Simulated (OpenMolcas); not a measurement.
**Single-point calculation of C2H4 (charge +1) (part 1 of 2)**

- system: C2H4, charge +1, multiplicity 2
- method: CASPT2/STO-3G (OpenMolcas 26.06)

The geometry is that of the parent species in another charge or spin state. The geometry comes from this level: GFN2-xTB.

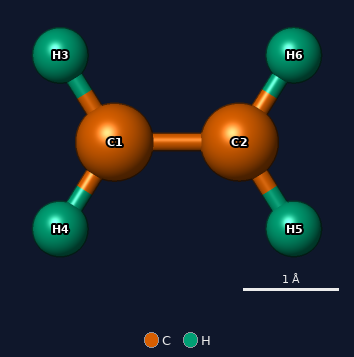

*The structure as given in the input (ball-and-stick view, seen on its broad side; atoms are numbered from 1 in the order of the input).*

Bond lengths as drawn: C–C 1.32 Å and C–H 1.08 Å.

Key numbers

```json
{"quantity": "outcome", "value": "converged"}
{"quantity": "total energy", "value": "−76.865320 hartree"}
{"quantity": "CASSCF energy", "value": "−76.793003 hartree"}
{"quantity": "basis functions", "value": "14"}
{"quantity": "hardware", "value": "1 thread of Arm Neoverse V1, 24 GiB of memory available, shared host"}
{"quantity": "wall time", "value": "1.8 s"}
{"quantity": "peak memory", "value": "0.37 GiB"}
```

The input
```
&GATEWAY
 BasLib=$CurrDir
 Coord=struct.xyz
 Basis=STO-3G
 Group=NoSym

&SEWARD

&RASSCF
 FileOrb=$CurrDir/step2.RasOrb
 Spin=2
 Nactel=3 0 0
 Inactive=6
 Ras2=3
 OrbListing=Nothing
 OrbAppear=Compact

&CASPT2
 Imaginary=0.1
 Frozen=2
```

File struct.xyz
```
6

C     -0.086880    -0.636790    -0.142220
C      0.086650     0.636720     0.142160
H      0.031180    -1.409010     0.600400
H     -0.356240    -0.969850    -1.131230
H     -0.029250     1.409080    -0.600620
H      0.354540     0.969850     1.131520
```

Launched with:
```bash
export MOLCAS_MEM=1860
pymolcas step3.input > step3.log
```

The program's output
```
--- Start Module: gateway ---

                                              &GATEWAY

                       available to each process: 1.9 GB of memory, 1 thread

 Basis Set     1 Label: C.STO-3G
 Basis set is read from library:.
 basistype.tbl is not found

 Basis Set     2 Label: H.STO-3G
 Basis set is read from library:.
 basistype.tbl is not found

++    Symmetry information:
      ---------------------

                    Character Table for C1

                             E
                    a        1  x, y, xy, Rz, z, xz, Ry, yz, Rx, I
--

++    Basis set information:
      ----------------------

      Basis set label: C.STO-3G.........

      Electronic valence basis set:
      ------------------
      Associated Effective Charge   6.000000 au
      Associated Actual Charge      6.000000 au
      Nuclear Model: Point charge

      Shell  nPrim  nBasis  Cartesian Spherical Contaminant
         s       6       2        X
         p       3       1        X

      Basis set label: H.STO-3G.........

      Electronic valence basis set:
      ------------------
      Associated Effective Charge   1.000000 au
      Associated Actual Charge      1.000000 au
      Nuclear Model: Point charge

      Shell  nPrim  nBasis  Cartesian Spherical Contaminant
         s       3       1        X
--

++    Molecular structure info:
      -------------------------

                    ************************************************
                    **** Cartesian Coordinates / bohr, angstrom ****
                    ************************************************

     Center  Label                x              y              z                     x              y              z
        1      C1              -0.164179      -1.203359      -0.268757             -0.086880      -0.636790      -0.142220
        2      C2               0.163745       1.203226       0.268643              0.086650       0.636720       0.142160
        3      H3               0.058922      -2.662643       1.134592              0.031180      -1.409010       0.600400
        4      H4              -0.673196      -1.832751      -2.137715             -0.356240      -0.969850      -1.131230
        5      H5              -0.055274       2.662775      -1.135007             -0.029250       1.409080      -0.600620
        6      H6               0.669984       1.832751       2.138263              0.354540       0.969850       1.131520

                    ***************************************
                    *    InterNuclear Distances / bohr    *
                    ***************************************

               1 C1            2 C2            3 H3            4 H4            5 H5            6 H6
    1 C1       0.000000
    2 C2       2.487566        0.000000
    3 H3       2.036829        3.963054        0.000000
    4 H4       2.036722        3.963356        3.454375        0.000000
    5 H5       3.963489        2.036784        5.790009        4.647258        0.000000
    6 H6       3.963273        2.036678        4.646431        5.789993        3.453873        0.000000

                    *******************************************
                    *    InterNuclear Distances / angstrom    *
                    *******************************************

               1 C1            2 C2            3 H3            4 H4            5 H5            6 H6
    1 C1       0.000000
    2 C2       1.316363        0.000000
    3 H3       1.077843        2.097158        0.000000
    4 H4       1.077787        2.097318        1.827977        0.000000
    5 H5       2.097388        1.077820        3.063941        2.459223        0.000000
    6 H6       2.097274        1.077763        2.458785        3.063932        1.827711        0.000000

                    **************************************
                    *    Valence Bond Angles / degree    *
                    **************************************
                          Atom centers                 Phi
                      2 C2       1 C1       3 H3       121.99
                      2 C2       1 C1       4 H4       122.02
                      3 H3       1 C1       4 H4       115.99
                      1 C1       2 C2       5 H5       122.02
                      1 C1       2 C2       6 H6       122.01
                      5 H5       2 C2       6 H6       115.97

           ***************************************************************
           *              Valence Dihedral Angles / degree               *
           ***************************************************************
                    Atom centers                       Phi1     Phi2     Theta
           3 H3       1 C1       2 C2       5 H5        121.99   122.02   179.87
           3 H3       1 C1       2 C2       6 H6        121.99   122.01    -0.05
           4 H4       1 C1       2 C2       5 H5        122.02   122.02    -0.18
           4 H4       1 C1       2 C2       6 H6        122.02   122.01   179.91
--

            Nuclear Potential Energy             33.66584938 au

--- Stop Module: gateway /rc=_RC_ALL_IS_WELL_ ---

--- Start Module: seward ---

                                              &SEWARD

                       available to each process: 1.9 GB of memory, 1 thread

               SEWARD will generate:
                  Multipole Moment integrals up to order  2
                  Kinetic Energy integrals
                  Nuclear Attraction integrals (point charge)
                  One-Electron Hamiltonian integrals
                  Velocity integrals
                  Orbital angular momentum around ( -0.0002  -0.0001  -0.0000 )
                  Velocity quadrupole around ( -0.0002  -0.0001  -0.0000 )
                  Two-Electron Repulsion integrals

                   Integrals are discarded if absolute value <: 1.00E-14
                   Integral cutoff threshold is set to       <: 1.00E-16

            Nuclear Potential Energy             33.66584938 au

      Basis set specifications :
      Symmetry species         a
      Basis functions           14

--- Stop Module: seward /rc=_RC_ALL_IS_WELL_ ---

--- Start Module: rasscf ---

                                              &RASSCF

                       available to each process: 1.9 GB of memory, 1 thread

      Header of the ONEINT file:
      --------------------------

      OrdInt status: non-squared

      Cartesian coordinates in angstrom:
      -----------------------------------------------------
      No.  Label        X            Y            Z
      -----------------------------------------------------
       1   C1        -0.08688000  -0.63679000  -0.14222000
       2   C2         0.08665000   0.63672000   0.14216000
       3   H3         0.03118000  -1.40901000   0.60040000
       4   H4        -0.35624000  -0.96985000  -1.13123000
       5   H5        -0.02925000   1.40908000  -0.60062000
       6   H6         0.35454000   0.96985000   1.13152000
      -----------------------------------------------------
      Nuclear repulsion energy =   33.66584938

++    Wave function specifications:
      -----------------------------

      Number of closed shell electrons          12
      Number of electrons in active shells       3
      Max number of holes in RAS1 space          0
      Max nr of electrons in RAS3 space          0
      Number of inactive orbitals                6
      Number of active orbitals                  3
      Number of secondary orbitals               5
      Spin quantum number                      0.5
      State symmetry                             1
--

++    Orbital specifications:
      -----------------------

      Symmetry species                           1
                                                 a
      Frozen orbitals                            0
      Inactive orbitals                          6
      Active orbitals                            3
      RAS1 orbitals                              0
      RAS2 orbitals                              3
      RAS3 orbitals                              0
      Secondary orbitals                         5
      Deleted orbitals                           0
      Number of basis functions                 14
--

++    CI expansion specifications:
      ----------------------------

      Number of CSFs                             8
      Number of determinants                     9
      Number of root(s) required                 1
      Root chosen for geometry opt.              1
      CI root used                               1

      highest root included in the CI            1
      max. size of the explicit Hamiltonian      8
--

++    Optimization specifications:
      ----------------------------

      RASSCF algorithm: Conventional
      Maximum number of macro iterations       200
      Maximum number of SX iterations          100
      Threshold for RASSCF energy            1.000E-08
      Threshold for max MO rotation          1.000E-01
      Threshold for max BLB element          1.000E-04
      Level shift parameter                  5.000E-01
      Make Quasi-Newton update
--

      The MO-coefficients are taken from the file:
      step2.RasOrb
      Title: RASSCF average (pseudo-natural) orbitals

      Total molecular charge    1.00

      ************************************************************************************************************************
      *                                            Wave function control section                                             *
      ************************************************************************************************************************

                                         RASSCF iterations: Energy and convergence statistics
                                         ----------------------------------------------------
```
